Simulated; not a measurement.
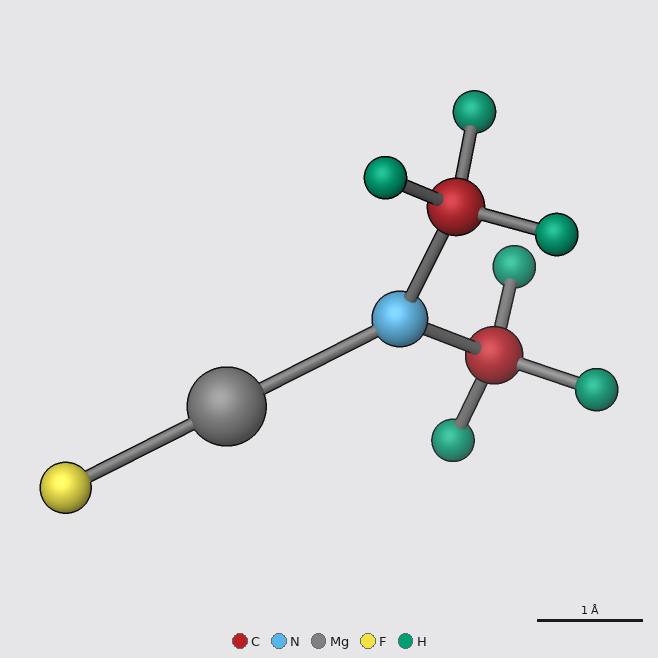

Starting geometry of the run.

The calculation was set up as follows.

```yaml
crystal:
  periodic: [false, false, false]
  atoms:
    - {symbol: C, position_ang: [-1.025951, -0.508699, 0.665732]}
    - {symbol: N, position_ang: [-0.039018, 0.153046, -0.147147]}
    - {symbol: C, position_ang: [1.276976, -0.358629, 0.134144]}
    - {symbol: Mg, position_ang: [-0.416907, 1.508245, -1.404432]}
    - {symbol: F, position_ang: [-0.767890, 2.767820, -2.574333]}
    - {symbol: H, position_ang: [-0.841672, -0.368323, 1.744447]}
    - {symbol: H, position_ang: [-1.048980, -1.597797, 0.490871]}
    - {symbol: H, position_ang: [-2.035434, -0.132991, 0.464074]}
    - {symbol: H, position_ang: [1.566393, -0.211363, 1.188580]}
    - {symbol: H, position_ang: [2.042291, 0.132710, -0.477231]}
    - {symbol: H, position_ang: [1.355389, -1.441120, -0.064107]}
basis:
  gaussian: {orbitals: def2-SVP}
hamiltonian: {xc: {name: r2SCAN}, dispersion: rvv10}
md: {timestep: 0.5 fs, n_steps: 20, ensemble: nvt_langevin, temperature: 500, initial_velocities: maxwell_boltzmann, friction: 0.01, seed: 280}
```

Command:

```sh
dft run in.yaml --threads 4 --pin off --events-out ev --progress --plain --max-ram 10444MiB
```

Result (its end):

```
mean field -11811.99842894 eV, -434.0829358033 hartree, gradient 3.2e-5 eV, S^2 0.000000; 1 other end points of the search recorded, 0 dependent functions left out
the calculation of the forces begins
reference -11811.99844602 eV, -434.0829364311 hartree; 23, 23 occupied and 81, 81 virtual orbitals, 1163 factors
md step    20: t =    10.00 fs  T =   345.7 K  F+E_penalty+E_count = -11811.99842894 eV  E_kin = 0.491603 eV  (30 SCF iters)
Total energy: -11811.99844602 eV, -434.0829364311 hartree
Atom 0 at    -1.029619    -0.486818     0.765212 Å, force     1.710914     1.743034    -0.127788 eV/Å
Atom 1 at    -0.009492     0.108786    -0.176207 Å, force    -1.551070     0.176337     0.973538 eV/Å
Atom 2 at     1.305504    -0.394582     0.128807 Å, force    -1.043792    -1.004640    -1.105730 eV/Å
Atom 3 at    -0.424231     1.480829    -1.488324 Å, force     0.228727    -0.863079     0.920335 eV/Å
Atom 4 at    -0.797318     2.825384    -2.526721 Å, force    -0.123455     0.403049    -0.401978 eV/Å
Atom 5 at    -0.754300    -0.275543     1.841043 Å, force    -0.069299    -0.104798    -0.555718 eV/Å
Atom 6 at    -1.112033    -1.557162     0.676681 Å, force    -0.045599    -1.087561    -0.234240 eV/Å
Atom 7 at    -2.013600    -0.044287     0.620979 Å, force    -0.461184     0.150063    -0.213285 eV/Å
Atom 8 at     1.591487    -0.347938     1.171948 Å, force     0.225051     0.396009     0.894677 eV/Å
Atom 9 at     2.029674     0.099973    -0.500741 Å, force     0.825666     0.374493    -0.230429 eV/Å
Atom 10 at     1.346012    -1.472046    -0.139407 Å, force     0.304041    -0.182906     0.080617 eV/Å
Dipole moment:     0.058964    -0.315790     0.163454 e Å
```

The calculation finished and met its thresholds.

The calculation behind this (11 atoms in its input) needed 57 s of wall time on 4 threads of Intel Xeon Platinum 8488C. The host was shared with other jobs. The program was a development build.
